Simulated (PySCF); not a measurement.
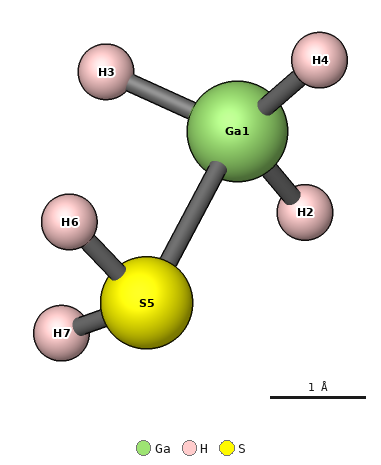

*The structure as given in the input (ball-and-stick view, seen at a tilt; atoms are numbered from 1 in the order of the input). Sticks mark near contacts.*

Bond lengths as drawn: Ga–H 1.51 to 1.56 Å, Ga–S 2.51 Å and H–S 1.33 Å.

## Geometry relaxation, with input and output: GaH₅S

GaH₅S, computed with PBE0-D3(BJ)/def2-TZVPD geometry optimisation, gas phase (PySCF 2.14.0).

**Log**
```
step   0  E = -2325.64263939  max force = 0.017106
step   1  E = -2325.64499899  max force = 0.004325
step   2  E = -2325.64531122  max force = 0.001043
step   3  E = -2325.64533497  max force = 0.000723
step   4  E = -2325.64535226  max force = 0.000589
step   5  E = -2325.64536001  max force = 0.000353
optimisation converged
```

**Trajectory as extended XYZ (Å, eV, eV/Å), 6 frames, from step=0 to step=5**
```
7
Properties=species:S:1:pos:R:3:forces:R:3 step=0 energy=-63283.95960
Ga   -0.3553   -0.1567    0.1449   -0.5188   0.2096  -0.5263
H     1.1050   -0.0957    0.5406    0.8796  -0.0266   0.3333
H    -0.9184   -1.4291   -0.5508   -0.0840  -0.3174  -0.1492
H    -1.0942    1.1834   -0.1572   -0.1598   0.2121   0.0373
S    -1.3807   -0.6881    2.3751    0.2340   0.3746   0.3681
H    -2.5471   -1.0146    1.8265   -0.3244  -0.1807  -0.1062
H    -0.9054   -1.9340    2.3259   -0.0268  -0.2716   0.0430
7
Properties=species:S:1:pos:R:3:forces:R:3 step=1 energy=-63284.02381
Ga   -0.2468   -0.0399    0.2705   -0.0399  -0.0706   0.0489
H     1.2587   -0.0116    0.7832   -0.2117   0.0122  -0.0943
H    -0.8012   -1.3703   -0.4127    0.1086   0.2224   0.0420
H    -1.0445    1.3219    0.0716    0.1308  -0.1953   0.0123
S    -1.2869   -0.5771    2.6170   -0.0746  -0.0847  -0.0574
H    -2.4967   -0.9377    2.1469    0.0705   0.0572   0.0401
H    -0.8763   -1.8572    2.6726    0.0163   0.0588   0.0083
7
Properties=species:S:1:pos:R:3:forces:R:3 step=2 energy=-63284.03231
Ga   -0.2511   -0.0448    0.2747   -0.0027  -0.0536   0.0430
H     1.2428   -0.0139    0.7759   -0.0276   0.0125  -0.0052
H    -0.7844   -1.3531   -0.4283    0.0102   0.0239  -0.0169
H    -1.0362    1.3045    0.0726    0.0066  -0.0017   0.0025
S    -1.2901   -0.5778    2.6202    0.0132   0.0099  -0.0404
H    -2.4998   -0.9325    2.1554   -0.0033   0.0056   0.0112
H    -0.8749   -1.8543    2.6786    0.0036   0.0034   0.0057
7
Properties=species:S:1:pos:R:3:forces:R:3 step=3 energy=-63284.03296
Ga   -0.2516   -0.0498    0.2750   -0.0150  -0.0258   0.0301
H     1.2384   -0.0133    0.7792    0.0081   0.0029   0.0061
H    -0.7817   -1.3509   -0.4392    0.0036  -0.0027  -0.0146
H    -1.0349    1.2994    0.0742   -0.0067   0.0156   0.0001
S    -1.2889   -0.5757    2.6183    0.0201   0.0151  -0.0372
H    -2.5010   -0.9295    2.1599   -0.0077  -0.0024   0.0089
H    -0.8741   -1.8520    2.6816   -0.0024  -0.0028   0.0067
7
Properties=species:S:1:pos:R:3:forces:R:3 step=4 energy=-63284.03343
Ga   -0.2529   -0.0555    0.2750   -0.0182   0.0081   0.0088
H     1.2347   -0.0149    0.7837    0.0209  -0.0029   0.0104
H    -0.7763   -1.3503   -0.4537   -0.0016  -0.0133  -0.0045
H    -1.0350    1.2957    0.0759   -0.0055   0.0084   0.0004
S    -1.2866   -0.5721    2.6142    0.0164   0.0077  -0.0303
H    -2.5030   -0.9261    2.1675   -0.0070  -0.0041   0.0073
H    -0.8746   -1.8488    2.6864   -0.0049  -0.0039   0.0079
7
Properties=species:S:1:pos:R:3:forces:R:3 step=5 energy=-63284.03364
Ga   -0.2537   -0.0587    0.2741   -0.0082   0.0178  -0.0023
H     1.2333   -0.0169    0.7875    0.0113  -0.0044   0.0054
H    -0.7725   -1.3512   -0.4627   -0.0013  -0.0092   0.0030
H    -1.0354    1.2938    0.0764   -0.0015   0.0006  -0.0004
S    -1.2845   -0.5689    2.6091    0.0067  -0.0026  -0.0181
H    -2.5050   -0.9236    2.1738   -0.0035  -0.0012   0.0054
H    -0.8760   -1.8464    2.6908   -0.0036  -0.0010   0.0070
```

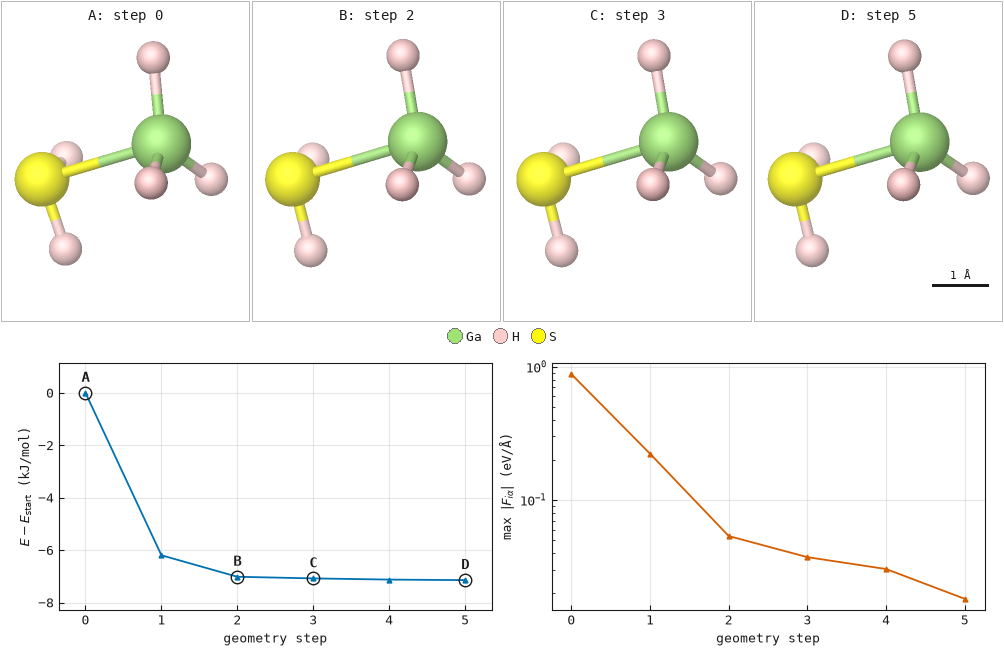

*Frames of the relaxation (ball-and-stick view, seen at a tilt) above the curves, on which the letters mark them (steps are counted from 0).*

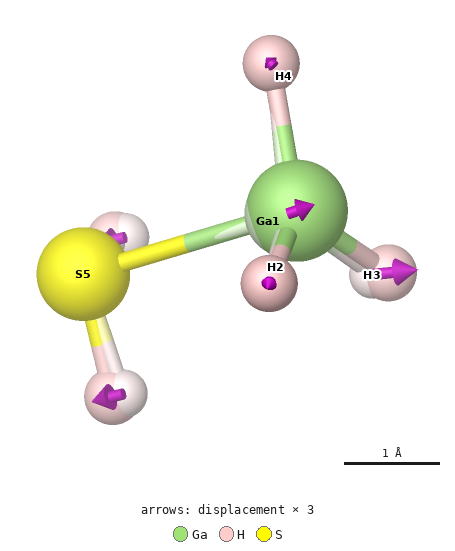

*Start (faint) and end (solid) with the displacements as pink arrows, magnified 3 times (ball-and-stick view, seen at a tilt). The two geometries are laid on each other by the best rigid fit.*

After 5 geometry steps the energy has fallen by 7.14 kJ/mol. Largest force component: 0.88 eV/Å at the start, 0.018 eV/Å at the end. The largest move after the best rigid fit is that of H3, 0.17 Å. By element the largest moves are H 0.17 Å, Ga 0.10 Å, S 0.01 Å. Distances before and after: Ga1–S5 2.512 → 2.603 Å, Ga1–H2 1.514 → 1.574 Å, Ga1–H3 1.556 → 1.576 Å, Ga1–H4 1.560 → 1.575 Å. Among the angles that change: Ga1–S5–H7 91.1° → 96.9°, H2–Ga1–S5 99.8° → 95.0°, Ga1–S5–H6 92.5° → 96.9°. (Atoms are counted from 1 in the order of the input.)

This output came from the following input.

**Input file**
```
{"job": {"xc": "PBE0", "basis": "def2-TZVPD", "d3": "d3bj", "grid": 2, "kind": "geom", "shake": 0.01}, "charge": 0, "multiplicity": 1, "parts": [{"atoms": "0-3", "charge": 0, "multiplicity": 1}, {"atoms": "4-6", "charge": 0, "multiplicity": 1}]}
Ga    -0.355274    -0.156659     0.144921
H      1.104975    -0.095660     0.540589
H     -0.918446    -1.429146    -0.550800
H     -1.094179     1.183407    -0.157241
S     -1.380714    -0.688083     2.375122
H     -2.547078    -1.014632     1.826511
H     -0.905433    -1.934037     2.325874
```

The first line tells a small driver script what to run in PySCF; the rest is the geometry in Å.

Command:
```bash
OMP_NUM_THREADS=1 python <driver script> task.json out
```

**Results in brief**

| quantity | value |
| --- | --- |
| outcome | converged |
| total energy | −2325.645360 hartree |
| dipole moment | 3.23 D |
| point group | Cs |
| hardware | 1 CPU thread, shared host |
| wall time | 37 s |
| peak memory | 0.6 GiB |

Hardware: one thread of Intel Xeon Platinum 8375C. The machine was shared with other jobs.
